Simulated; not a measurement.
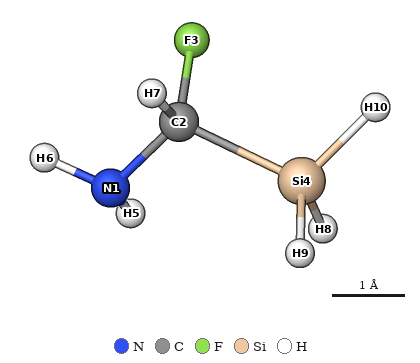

Figure 1. The input geometry (ball-and-stick view, seen at a tilt; atoms are numbered from 1 in the order of the input). Bond lengths as drawn: C–F 1.44 Å, C–H 1.09 Å, C–N 1.42 Å, C–Si 1.91 Å, H–N 1.02 Å and H–Si 1.48 to 1.49 Å.

## Run report: CH$_{6}$FNSi, frequency calculation

- system: CH$_{6}$FNSi, SMILES NC(F)[SiH3]
- method: MP2/6-31G*, RHF

The geometry was optimised with MP2/6-31G*. Figures and captions count atoms from 1; the log counts them from 0 in places.

Input file:
```yaml
crystal:
  periodic: [false, false, false]
  atoms:
    - {symbol: N, position_ang: [-0.728791, 1.119204, -0.659136]}
    - {symbol: C, position_ang: [0.458469, 0.486683, -0.200126]}
    - {symbol: F, position_ang: [1.286952, 0.020962, -1.275590]}
    - {symbol: Si, position_ang: [0.043659, -1.037126, 0.867891]}
    - {symbol: H, position_ang: [-1.295466, 0.483809, -1.215620]}
    - {symbol: H, position_ang: [-0.525067, 1.940519, -1.225581]}
    - {symbol: H, position_ang: [1.061231, 1.227859, 0.334018]}
    - {symbol: H, position_ang: [-0.931223, -1.853171, 0.099074]}
    - {symbol: H, position_ang: [-0.558925, -0.612881, 2.156189]}
    - {symbol: H, position_ang: [1.272162, -1.827058, 1.121781]}
basis:
  gaussian: {orbitals: "6-31G*"}
correlation: {method: mp2}
phonons: {temperatures: {t_min: 298.15, t_max: 298.15, t_step: 1}}
```

Command:
```bash
dft run molecule.yaml --threads 1 --pin off --max-ram 3480MiB --events-out events.jsonl --progress --plain --runs-dir runs
```

Output:
```
Functional definition: HF
  name "HF"
  exchange = exact_x
  correlation = 0
these checks for a lower state are left out or cut short: cluster_reference
841 factors; integrals over basis functions are off by at most 6.0e-4 eV
mean field evaluation 1: about -13171.6889 eV, gradient 3.1e1 eV
mean field evaluation 2: about -13171.7611 eV, gradient 3.1e1 eV
mean field evaluation 4: about -13174.0734 eV, gradient 3.1e0 eV
mean field evaluation 8: about -13174.1114 eV, gradient 2.4e-1 eV
mean field -13174.11164789 eV, -484.1396733265 hartree, gradient 3.6e-6 eV, S^2 0.000000; 0 other end points of the search recorded, 0 dependent functions left out
8 core orbitals not correlated: weight in the atoms' cores, before any rotation towards them, 1.000 or more for the frozen orbitals, at most 0.000 for the correlated occupied ones
reference -13174.11164789 eV, -484.1396733265 hartree; 13, 13 occupied and 55, 55 virtual orbitals, 841 factors
second order -14.82827465 eV of doubles, -0.00000000 eV of singles
the calculation of the forces begins
these checks for a lower state are left out or cut short: starts, cluster_reference, orbital_swaps, neighbouring_geometries, increment
841 factors; integrals over basis functions are off by at most 6.0e-4 eV
mean field evaluation 16: about -13174.1117 eV, gradient 1.7e-1 eV
mean field -13174.11180344 eV, -484.1396790428 hartree, gradient 2.6e-6 eV, S^2 0.000000; 0 other end points of the search recorded, 0 dependent functions left out
[... from here on the field's lines of each further geometry are left out, up to the last ...]
8 core orbitals not correlated: weight in the atoms' cores, before any rotation towards them, 1.000 or more for the frozen orbitals, at most 0.000 for the correlated occupied ones
reference -13174.11160562 eV, -484.1396717730 hartree; 13, 13 occupied and 55, 55 virtual orbitals, 841 factors
second order -14.82830897 eV of doubles, -0.00000000 eV of singles
the calculation of the forces begins
these checks for a lower state are left out or cut short: starts, cluster_reference, orbital_swaps, neighbouring_geometries, increment
841 factors; integrals over basis functions are off by at most 6.0e-4 eV
mean field -13174.11167112 eV, -484.1396741799 hartree, gradient 2.5e-6 eV, S^2 0.000000; 0 other end points of the search recorded, 0 dependent functions left out
8 core orbitals not correlated: weight in the atoms' cores, before any rotation towards them, 1.000 or more for the frozen orbitals, at most 0.000 for the correlated occupied ones
reference -13174.11167112 eV, -484.1396741799 hartree; 13, 13 occupied and 55, 55 virtual orbitals, 841 factors
second order -14.82824235 eV of doubles, -0.00000000 eV of singles
the calculation of the forces begins
Total energy: -13188.93992255 eV, -484.6846023690 hartree
Atom 0 at    -0.728791     1.119204    -0.659136 Å, force    -0.000096     0.000282     0.000008 eV/Å
Atom 1 at     0.458469     0.486683    -0.200126 Å, force    -0.000958    -0.000866    -0.000314 eV/Å
Atom 2 at     1.286952     0.020962    -1.275590 Å, force     0.000511     0.000007    -0.000766 eV/Å
Atom 3 at     0.043659    -1.037126     0.867891 Å, force     0.000839     0.002011     0.000769 eV/Å
Atom 4 at    -1.295466     0.483809    -1.215620 Å, force    -0.000058     0.000317     0.000300 eV/Å
Atom 5 at    -0.525067     1.940519    -1.225581 Å, force    -0.000267    -0.000297    -0.000036 eV/Å
Atom 6 at     1.061231     1.227859     0.334018 Å, force     0.000500    -0.000395     0.000336 eV/Å
Atom 7 at    -0.931223    -1.853171     0.099074 Å, force     0.000182    -0.000151    -0.000419 eV/Å
Atom 8 at    -0.558925    -0.612881     2.156189 Å, force    -0.000523    -0.000572    -0.000116 eV/Å
Atom 9 at     1.272162    -1.827058     1.121781 Å, force    -0.000129    -0.000336     0.000238 eV/Å
Dipole moment:    -0.139591     0.153167    -0.014897 e Å
Vibrations: 150.36 223.13 295.98 427.29 460.63 605.33 658.66 770.99 852.04 953.51 972.03 990.15 997.92 1144.91 1240.57 1367.31 1447.22 1738.90 2313.68 2329.14 2339.34 3139.18 3533.61 3635.40 cm⁻¹, zero-point energy 2.020155 eV
Checks for a lower state left out: cluster_reference
```

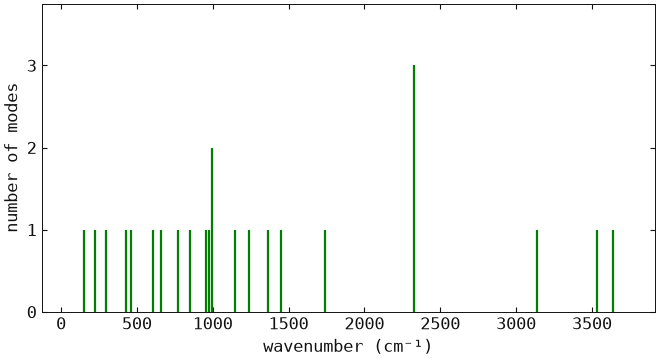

Figure 2. Harmonic vibrational wavenumbers from the force constants; neighbouring modes closer than 16 cm⁻¹ are counted in one stick. 24 modes from 150 to 3635 cm⁻¹, none imaginary.

Summary:

| quantity | value |
| --- | --- |
| outcome | converged |
| total energy | −484.684602 hartree |
| SCF energy | −484.139673 hartree |
| MP2 energy | −484.684602 hartree |
| correlation energy | −0.544929 hartree |
| basis functions | 76 |
| largest force | 0.002 eV/Å |
| SCF solution under orbital rotations | stable |
| zero-point energy | 0.074239 hartree |
| wavenumbers, lowest and highest | 150 and 3635 cm⁻¹ |
| hardware | 1 thread of AMD EPYC (Zen 5), 16 GiB of memory available, shared host |
| wall time | 56 s |
| peak memory | 0.17 GiB |
